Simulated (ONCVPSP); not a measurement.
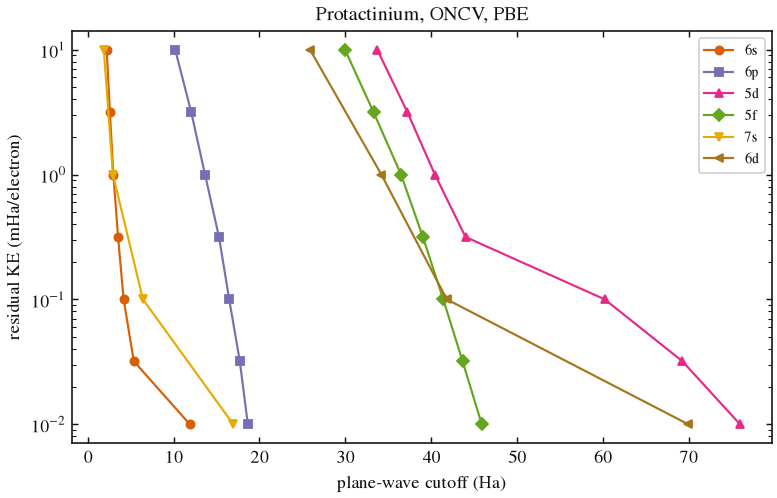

Residual kinetic energy of the pseudo-waves (the first of each channel, and further valence shells) beyond the plane-wave cutoff, as the generator prints it.

```yaml
element: Pa
generator: ONCVPSP 4.0.1
type: optimised norm-conserving Vanderbilt (ONCV)
functional: PBE
relativity: scalar-relativistic
frozen_core: [Xe] 4f14
valence_charge: 23
reference_configuration: 5d10 5f2 6s2 6p6 6d2 7s1
partial_waves: 6s+7s: rc 2.75 bohr, ncon 3, nbas 6, qcut 3.5 1/bohr, 2 projectors; 6p: rc 2.30 bohr, ncon 3, nbas 6, qcut 6.6 1/bohr, 2 projectors, debl 2 Ha; 5d+6d: rc 1.25 bohr, ncon 4, nbas 8, qcut 14.8 1/bohr, 3 projectors, debl 2.8 Ha; 5f: rc 1.95 bohr, ncon 5, nbas 9, qcut 10.3 1/bohr, 2 projectors, debl 1.3 Ha
local_potential: polynomial inside 0.95 bohr (lpopt 5, dvloc0 0 Ha)
core_correction: Teter function, fcfact 2.75, rcfact 1.05
```

At which cutoff does each wave reach 1 mHa per electron?

Answer. 5d: 40 Ha; 5f: 37 Ha; 6d: 34 Ha; 6p: 14 Ha; 6s: 3.0 Ha; 7s: 2.9 Ha.

Which cutoffs does the potential need for its occupied states?

Answer. 40 Ha for 1 mHa and 60 Ha for 0.1 mHa per electron. The first is set by 5d.

The potential isn't sound: its ghost test gives GHOST(-) flagged for s at -346.7 eV, p at -223.6 eV; GHOST(+) flagged for s at 33.4 eV.

The ONCVPSP run behind this took 9 s of wall time on one thread (processor not recorded).
